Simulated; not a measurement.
# YN (model cell, started as CsCl type): a soft mode frozen in, part 3 of 3

Which phase does YN (model cell, started as CsCl type) fall into along its unstable mode, and how much energy does it gain?

DFT LDA, scalar-relativistic, plane waves, PAW.

So far. Step 5 (Energy along the mode, all amplitudes (two of the runs …): The lowest of the steps tried is at 0.22 Å, 17.2 meV/atom below the parent; the bottom of the well need not coincide with a step. Step 7 (The new phase in its own primitive cell): The forces vanish by symmetry and the pressure is 0.000 GPa, within the tolerances set. The cell now holds 14.04 Å³/atom.

The structure was built from a prototype and need not be the compound's stable phase.

**8. Modes of the new phase, k-mesh 12×12×10**

A relaxed structure may still be a saddle point, so its zone-centre modes are computed. No field response is asked.

The input, input.yaml:

```yaml
crystal:
  lattice:
    - [3.2899744337, 0.0, 0.0]
    - [-1.6449872168, 2.8492014373, 0.0]
    - [0.0, 0.0, 2.9953136973]
  atoms:
    - { symbol: "Y", position: [0.6666666667, 0.3333333333, 0.0] }
    - { symbol: "N", position: [0.3333333333, 0.6666666667, 0.5] }
kpoints:
  mp_grid: { grid: [12, 12, 10] }
hamiltonian:
  xc: lda
scf:
  occupations: { method: methfessel_paxton, width: 0.15 }
output:
  eigenvalues: true
phonons:
  method: dfpt
```

Command:

```bash
$ dft run input.yaml --threads 4 --pin off --max-ram 7168MiB --backend cpu --events-out ev --progress --plain --runs-dir out
```

Numbers of over 12 decimals in the logs are rounded to 6 here.

The program printed:

```text
zone centre: on kpoints.mp_grid the ground state, and the responses unless they are solved on pairs of k-points, stand on 258 of the mesh's 1440 k-points, reduced under 4 symmetry operations, with k and −k counted as one. Each operation leaves every solved displacement unchanged or reverses it
[...]
Crystal: 2 atoms, lattice volume = 28.077 Å³
Basis set: ecut = 420 eV, 575 PW (Γ), exchange–correlation on 48×48×48 points (8 copies of the dense FFT grid, shifted against one another)
Bands: 12, of which v1, the nominal top of the filled ones, is band 8 counted from 1 (7 counted from 0)
Symmetry: 12 space group operations
k-points: 258 of 1440 (irreducible under 4 space group operations, time reversal used)
[...]
SCF iter   1: F=—  HF=-4122.302641 eV  |F-HF|=—  |Δ(HF+E_count)|=         —  Δρ=1.01e-2  dr2=2.53e-2  ethr=1.77e-3  ⟨swp⟩=5.2  Hψ=15820  notcnv=0
[...]
SCF iter   7: F=-4122.297505 eV  HF=-4122.297505 eV  |F-HF|=1.82e-12  |Δ(HF+E_count)|=  1.82e-11  S|Δr|=    0.00e0  Δρ=1.35e-7  dr2=3.39e-12  ethr=1.00e-12  ⟨swp⟩=5.8  Hψ=12784  notcnv=0
SCF 1 converged in 7 iterations: F = -4122.297505 eV  dr2 = 3.39e-12
[...]
DFPT response loops at Γ: preconditioner auto → Kerker (q_TF=auto, 2.484 Å⁻¹) (partly filled bands, converged f_vac=0.000); β = 1.00, the filter's whole step (`scf.mixing.beta` (0.50) is not read by the response loops under this deck's `scf.mixing.preconditioner`; to damp them name `kerker` or `kerker_dos`, under which they read `scf.mixing.beta`, and type it under 1.00, their step now; both keys bind the ground state too); Broyden in place of MSR1
SCF converged after 7 iterations
[...]
Free energy (F): -4122.297505 eV
[...]
Internal energy: -4122.297594 eV  (E = F + TS)
E sigma→0 (E₀):  -4122.297527 eV
Entropy (-TS):   0.000090 eV (0.045 meV/atom)
Fermi energy:    12.761082 eV
[...]
--- Band table (eV; the first three rows and the last of 258) ---
  k-point 0: bands = [... 4 lower, -0.4266, 11.0160, 11.0160, 12.5838, 12.9282, 16.1309, 18.8410, 18.8410]
  k-point 1: bands = [... 4 lower, -0.2271, 11.0827, 11.0827, 11.7326, 13.7458, 16.4474, 18.1158, 18.1158]
  k-point 2: bands = [... 4 lower, 0.2766, 10.5529, 11.2560, 11.2560, 15.0262, 17.0642, 17.0642, 17.2374]
  k-point 257: bands = [... 4 lower, 0.6135, 8.8390, 9.7803, 11.9461, 15.0782, 18.4226, 20.3601, 21.1260]
--- Phonons (Γ-DFPT): 4 representative perturbations + reference, on 258 of 1440 k-points (Σ response iterations 12) ---
  k mesh reduced under 4 symmetry operations, with k and −k counted as one. Each operation leaves every solved displacement unchanged or reverses it
  ASR residual: 7.358e-5 → 0.000e0 eV/Å²; symmetrization residual: 1.298e-6 eV/Å²
  ASR residual per site (eV/Å²): 7.36e-5 6.11e-5
  Γ frequencies (cm⁻¹): -312.47 0.00 0.00 0.00 289.39 289.39
  non-analytic LO–TO correction: not included (Born effective charges unavailable; polar crystals: no LO–TO splitting at Γ)
```

The job ended after 9.7 s (4 threads of Intel Xeon Platinum 8259CL at 2.50GHz (Skylake/Cascade Lake), shared host; peak memory 0.61 GiB; 34 s of CPU time).

Numbers from this step:

```
sum-rule residual before enforcement                    : 7.36e-5 eV/Å²
point group                                             : -6m2
highest optical mode at the zone centre (no LO-TO term) : 289.4 cm⁻¹
lowest optical zone-centre mode                         : -312.5 cm⁻¹
```

Patterns of degenerate modes are one choice out of their space. Modes at Γ, with each element's share of the kinetic energy (negative means imaginary):

| mode | frequency (cm⁻¹) | symmetry | Y % | N % |
| --- | --- | --- | --- | --- |
| 1 | -312.5 | A2'' | 14 | 86 |
| 2 | 0.0 | acoustic | 86 | 14 |
| 3 | 0.0 | acoustic | 86 | 14 |
| 4 | 0.0 | acoustic | 86 | 14 |
| 5 | 289.4 | E' | 14 | 86 |
| 6 | 289.4 | E' | 14 | 86 |

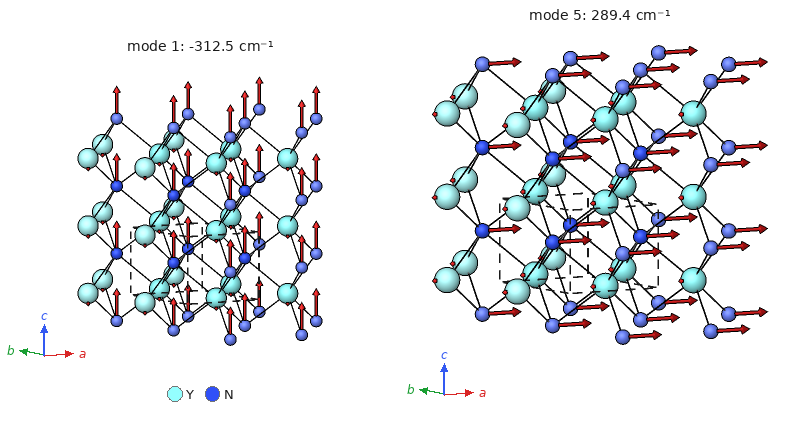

Displacement patterns of modes 1 and 5 at Γ; arrows are exaggerated. 2×2×2 cells are drawn. Some periodic images of atoms are drawn too.

Before it was imposed, the acoustic sum rule was missed by 7.4e-5 eV/Å². Small misses are needed for a sound result but don't prove that mesh and cutoff are converged. The lowest optical mode is imaginary, 312.5i cm⁻¹, so the energy falls along it.

**9. The phases reached**

The phases reached along the modes that were followed are set side by side.

Energies are those of the first relaxation, on the mesh of the frozen mode; space group, volume and gap are those of the last relaxation. Phases, by row:

```
                mode frozen in  space group  energy from parent (meV/atom)  volume (Å³/atom)  gap on mesh (eV)  lowest zone-centre optical mode (cm⁻¹)  largest shift (Å)
                        parent        Pm-3m                              0              12.6                 0                                       –                  –
q = (0, -0.5, -0.5), 271i cm⁻¹       P4/nmm                         -69.24             13.81                 0                                   -95.5              0.528
      q = (0, 0, 0), 214i cm⁻¹         P4mm                         -21.49             13.01                 0                                   -55.6               0.17
      q = (0, 0, 0), 214i cm⁻¹        Fm-3m                         -889.8                14                 0                                   179.3                  0
      q = (0, 0, 0), 214i cm⁻¹        P-6m2                         -417.5             14.04             0.111                                  -312.5              0.475
```

**10. Results**

```json
{
  "unstable mode of the parent": "q = (0, 0, 0), 214i cm⁻¹",
  "depth at the lowest point sampled": "17.2 meV/atom",
  "largest atomic shift at that point": "0.22 Å",
  "space group reached (within 0.01 Å)": "P-6m2",
  "energy gained over the parent (first relaxation, on the mesh of the frozen mode)": "417 meV/atom",
  "volume per atom, phase reached": "14.0 Å³",
  "gap on the k-mesh, phase reached": "0.111 eV",
  "lowest optical zone-centre mode, phase reached": "-312 cm⁻¹",
  "highest optical mode at the zone centre (no LO-TO term), phase reached": "289 cm⁻¹"
}
```

In words: Along this mode the structure falls into P-6m2, 417 meV/atom below the parent. At the parent's cell the well is 17.22 meV/atom deep on the steps tried, with its lowest point at a shift of 0.22 Å. Relaxing atoms and cell changes the gain by +400.25 meV/atom against the lowest step (energies at zero smearing). Most of the total comes from this relaxation. The new phase still has an imaginary mode at the zone centre of its cell, so it is a saddle point on the way to a lower structure. Of the 4 patterns followed to their end from this parent, this one ends 472 meV/atom above the lowest, Fm-3m. Each path keeps the symmetry of its pattern, so a lower phase may lie along a pattern not tried. With no gap, or one that is small against the smearing, the frequencies hang on the k mesh and the smearing, most of all near Kohn anomalies. The starting cell was built on a prototype and not taken from a measurement, so the phase need not exist.

[Logs are printed without paths, hosts, clocks, repeated set-up lines and the standing remarks that a program may print on its own settings, such as how far it seeks lower states.]

[Hosts, paths, dates, database ids (printed as entryN), source tags and the programs' standing remarks are cut or masked in the printed files.]
